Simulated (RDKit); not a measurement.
**C2H3FOSi (SMILES C#C[SiH](O)F) at 3 levels**

Aim: a comparison of 3 runs (MMFF94, UFF, extended Hückel) of C2H3FOSi. The job is set up through a Python script.

Program for the calculation: RDKit 2026.09.1.

2 further runs of the same task are left out: 2 set aside as unsound or not needed.

### 1 The structure to begin with

C2H3FOSi: 8 atoms, total charge 0, spin state singlet. As SMILES, `C#C[SiH](O)F`. The shape is that of a GFN2-xTB optimisation. This is one conformer, not always the lowest.

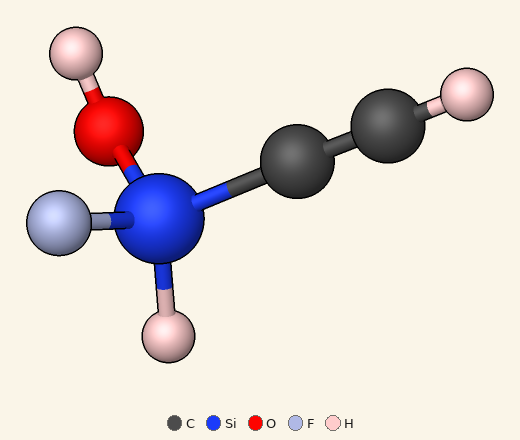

The structure, seen from a chosen angle (carbon dark grey, silicon blue, oxygen red, fluorine light blue, hydrogen pink).

### 2 A single-point energy at MMFF94 (run 1)

Input file mol.xyz:

```xyz
8

C     -0.549960     1.876040     1.072570
C     -0.275830     0.941780     0.368650
Si     0.129660    -0.483620    -0.737510
O     -0.072760    -1.918830    -0.028870
F      1.698790    -0.324940    -1.083670
H     -0.783730     2.693850     1.691920
H     -0.618600    -0.551040    -1.970480
H      0.472410    -2.233250     0.687400
```

Input file ff.py:

```python
import json
import numpy as np
from rdkit import Chem
from rdkit.Chem import AllChem
from rdkit.Chem import rdDetermineBonds

mol = Chem.MolFromXYZFile("mol.xyz")
rdDetermineBonds.DetermineBonds(mol, charge=0)
print("perceived SMILES:", Chem.MolToSmiles(Chem.RemoveHs(mol)))
symbols = [a.GetSymbol() for a in mol.GetAtoms()]
start = mol.GetConformer().GetPositions().copy()

props = AllChem.MMFFGetMoleculeProperties(mol, mmffVariant="MMFF94")
ff = AllChem.MMFFGetMoleculeForceField(mol, props)
e = ff.CalcEnergy()
g = np.array(ff.CalcGrad()).reshape(-1, 3)
print(f"MMFF94 energy {e:.5f} kcal/mol, gradient norm {np.linalg.norm(g):.4f} kcal/mol/angstrom")
print("atom  type  charge   gradient")
for i, a in enumerate(symbols):
    print(f"{a:<2}{i + 1:<3} {props.GetMMFFAtomType(i):4d} {props.GetMMFFPartialCharge(i):8.4f}  " + " ".join(f"{c:9.4f}" for c in g[i]))
names = ["Bond", "Angle", "StretchBend", "Oop", "Torsion", "VdW", "Ele"]
terms = []
for name in names:
    for other in names:
        getattr(props, f"SetMMFF{other}Term")(other == name)
    terms.append(AllChem.MMFFGetMoleculeForceField(mol, props).CalcEnergy())
    print(f"{name:<12} {terms[-1]:11.5f} kcal/mol")
json.dump(dict(symbols=symbols, start=start.tolist(), energy=e, gradient=g.tolist(), charges_other=[props.GetMMFFPartialCharge(i) for i in range(len(symbols))], atom_types=[str(props.GetMMFFAtomType(i)) for i in range(len(symbols))], energy_term_names=names, energy_terms=terms), open("results.json", "w"))
```

Started as:

```bash
$ python ff.py
```

Output:

```text
perceived SMILES: C#C[Si@H](O)F
MMFF94 energy -15.73431 kcal/mol, gradient norm 57.8022 kcal/mol/angstrom
atom  type  charge   gradient
C 1      4  -0.1770    -3.3179    9.7086    6.1520
C 2      4  -0.2940     6.8035   -5.9643   -2.0870
Si3     19   1.2024   -26.6947  -17.8918    0.6847
O 4      6  -0.6974    20.7408   28.3649    1.8216
F 5     11  -0.4110     7.8045    4.9398   -0.1346
H 6      5   0.1770     2.7880   -9.2992   -6.8494
H 7      5  -0.2000     7.2523   -5.1949   11.9573
H 8     21   0.4000   -15.3765   -4.6632  -11.5447
Bond             1.44948 kcal/mol
Angle            0.97860 kcal/mol
StretchBend     -0.11617 kcal/mol
Oop              0.00000 kcal/mol
Torsion          0.04828 kcal/mol
VdW             -0.23377 kcal/mol
Ele            -17.86073 kcal/mol
```

It took 0.3 s on 1 thread of Arm Neoverse N1, shared host.

### 3 A single-point energy at UFF (run 2)

Input file mol.sdf:

```

     RDKit          3D

  8  7  0  0  0  0  0  0  0  0999 V2000
   -0.5500    1.8760    1.0726 C   0  0  0  0  0  0  0  0  0  0  0  0
   -0.2758    0.9418    0.3686 C   0  0  0  0  0  0  0  0  0  0  0  0
    0.1297   -0.4836   -0.7375 Si  0  0  2  0  0  4  0  0  0  0  0  0
   -0.0728   -1.9188   -0.0289 O   0  0  0  0  0  0  0  0  0  0  0  0
    1.6988   -0.3249   -1.0837 F   0  0  0  0  0  0  0  0  0  0  0  0
   -0.7837    2.6938    1.6919 H   0  0  0  0  0  0  0  0  0  0  0  0
   -0.6186   -0.5510   -1.9705 H   0  0  0  0  0  0  0  0  0  0  0  0
    0.4724   -2.2332    0.6874 H   0  0  0  0  0  0  0  0  0  0  0  0
  2  1  3  0
  3  2  1  0
  4  3  1  0
  5  3  1  0
  6  1  1  0
  3  7  1  6
  8  4  1  0
M  END
$$$$
```

Input file ff.py:

```python
# UFF energy with RDKit
import json
import numpy as np
from rdkit import Chem
from rdkit.Chem import AllChem

molecule = Chem.MolFromMolFile("mol.sdf", removeHs=False)
symbols = [a.GetSymbol() for a in molecule.GetAtoms()]
start = molecule.GetConformer().GetPositions().copy()

ff = AllChem.UFFGetMoleculeForceField(molecule)
e = ff.CalcEnergy()
g = np.array(ff.CalcGrad()).reshape(-1, 3)
print(f"UFF energy {e:.5f} kcal/mol, gradient norm {np.linalg.norm(g):.4f} kcal/mol/angstrom")
json.dump(dict(symbols=symbols, start=start.tolist(), energy=e, gradient=g.tolist()), open("results.json", "w"))
```

Started as:

```bash
$ python ff.py
```

Output:

```text
UFF energy 13.54482 kcal/mol, gradient norm 149.3107 kcal/mol/angstrom
```

It took 0.28 s on 1 thread of Arm Neoverse N1, shared host.

### 4 The charge distribution at extended Hückel (run 3)

mol.xyz is that of step 2.

Input file job.py:

```python
# eht eht with RDKit
import json
import numpy as np
from rdkit import Chem
from rdkit.Chem import AllChem
from rdkit.Chem import rdDetermineBonds
from rdkit.Chem import rdEHTTools

m = Chem.MolFromXYZFile("mol.xyz")
symbols = [a.GetSymbol() for a in m.GetAtoms()]
start = m.GetConformer().GetPositions().copy()

ok, res = rdEHTTools.RunMol(m, keepOverlapAndHamiltonianMatrices=True)
if not ok:
    raise RuntimeError("the extended Hueckel run failed")
eps = np.array(res.GetOrbitalEnergies())
nel = res.numElectrons
homo = (nel + 1) // 2 - 1
print(f"{res.numOrbitals} orbitals, {nel} valence electrons, sum of one-electron energies {res.totalEnergy:.4f} eV")
for i in range(max(0, homo - 5), min(len(eps), homo + 4)):
    print(f"{i + 1:4d} {eps[i]:10.4f} eV", "(HOMO)" if i == homo else "(LUMO)" if i == homo + 1 else "")
q = np.array(res.GetAtomicCharges())
print("Mulliken charges:", " ".join(f"{a}{i + 1}={c:+.3f}" for i, (a, c) in enumerate(zip(symbols, q))))
op = res.GetReducedOverlapPopulationMatrix()
pairs = [(k, i, op[i * (i + 1) // 2 + k]) for i in range(len(symbols)) for k in range(i) if abs(op[i * (i + 1) // 2 + k]) > 0.1]
print("reduced overlap populations above 0.1")
for k, i, p in pairs:
    print(f"  {symbols[k]}{k + 1}-{symbols[i]}{i + 1} {p:7.3f}")
json.dump(dict(symbols=symbols, start=start.tolist(), energy=res.totalEnergy * 23.060548, homo=eps[homo], lumo=eps[homo + 1] if homo + 1 < len(eps) else None, orbital_energies=eps.round(4).tolist(), charges_mulliken=q.tolist(), bond_orders=[[k + 1, i + 1, round(p, 4)] for k, i, p in pairs], nel=nel), open("results.json", "w"))
```

Started as:

```bash
$ python job.py
```

Output:

```text
!!! Warning !!! Distance between atoms 8 and 4 (0.953474 A) is suspicious.
23 orbitals, 28 valence electrons, sum of one-electron energies -562.5131 eV
   9   -15.7264 eV
  10   -15.0944 eV
  11   -14.8778 eV
  12   -13.9530 eV
  13   -13.5459 eV
  14   -13.5186 eV (HOMO)
  15    -7.2050 eV (LUMO)
  16    -7.1400 eV
  17     2.6643 eV
Mulliken charges: C1=-0.132 C2=-0.306 Si3=+1.865 O4=-1.023 F5=-0.710 H6=+0.113 H7=-0.229 H8=+0.422
reduced overlap populations above 0.1
  C1-C2   1.932
  C2-Si3   0.733
  Si3-O4   0.494
  Si3-F5   0.399
  C1-H6   0.793
  Si3-H7   0.753
  O4-H8   0.618
```

It took 0.3 s on 1 thread of Arm Neoverse N1, shared host.

Atomic charges (e):

```csv
atom,Mulliken
C1,-0.132
C2,-0.306
Si3,+1.865
O4,-1.023
F5,-0.710
H6,+0.113
H7,-0.229
H8,+0.422
```

### 5 Overview of the runs

```
run            level        task  energy (Eh)  largest force (eV/Å)  wall time
  1           MMFF94      energy    -0.025074                 1.526      0.3 s
  2              UFF      energy     0.021585                 4.713     0.28 s
  3  extended Hückel  properties   -20.671974                     –      0.3 s
```

### 6 Outcome

| quantity | value |
| --- | --- |
| run 3: sum of orbital energies | -20.67197 Eh |
| run 3: HOMO energy | -13.52 eV |
| run 3: LUMO energy | -7.20 eV |
| run 3: HOMO–LUMO gap | 6.31 eV |

What this shows: Force-field and semi-empirical energies have zeros of their own, so their totals don't compare. All runs together took 0.88 s, the longest 0.3 s.
